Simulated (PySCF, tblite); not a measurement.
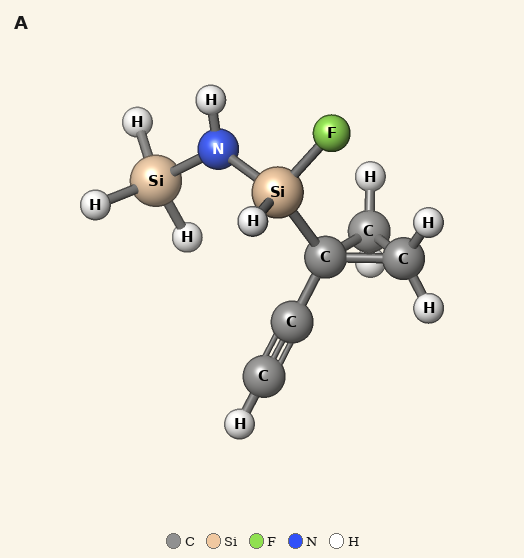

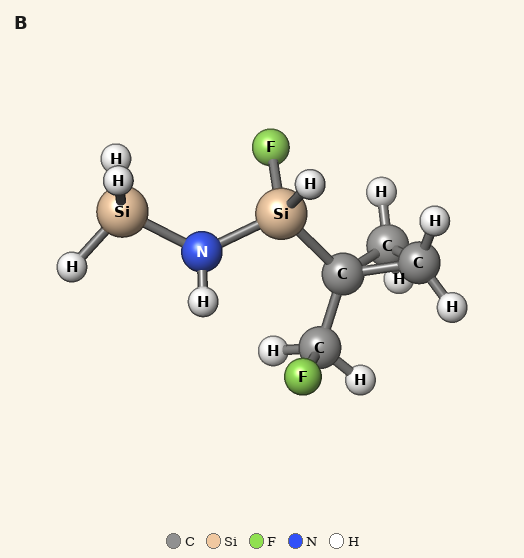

Two related species, optimised with GFN2-xTB; properties computed with PySCF 2.14.0. Both: charge 0, singlet.

What are A and B?

Answer. A is C5H10FNSi2 (C#CC1([Si@@H](F)N[SiH3])CC1), B is C4H11F2NSi2 (FCC1([Si@@H](F)N[SiH3])CC1).

Compare them. With PBE0/pcSseg-1: dipole moment (D), HOMO–LUMO gap (eV), HOMO energy (Kohn–Sham orbital) (eV), shielding of N (ppm), Hirshfeld charge of N (e), IAO charge of N (e). With GFN2-xTB: mean N–H length (Å), mean N–Si length (Å).

```csv
quantity,A,B
dipole moment (D),0.95,1.53
HOMO–LUMO gap (eV),7.56,8.08
HOMO energy (Kohn–Sham orbital) (eV),−7.34,−7.64
shielding of N (ppm),247.3,247.9
Hirshfeld charge of N (e),−0.33,−0.33
IAO charge of N (e),−0.95,−0.95
mean N–H length (Å),1.008,1.007
mean N–Si length (Å),1.729,1.728
```

Each is one conformer, and GFN2-xTB frequency runs at these geometries show minima.

The geometry is semi-empirical. Around Si such bond lengths and angles can be off by a tenth of an ångström or more and by several degrees, and values that hang on the shape move with them.

Wall-clock times with 19 to 20 atoms in the input: PBE0/pcSseg-1 NMR shielding in PySCF (2 runs), 76 s each. They ran on one thread of Arm Neoverse N1. Each time covers all that its run computed. The hosts were shared with other jobs.
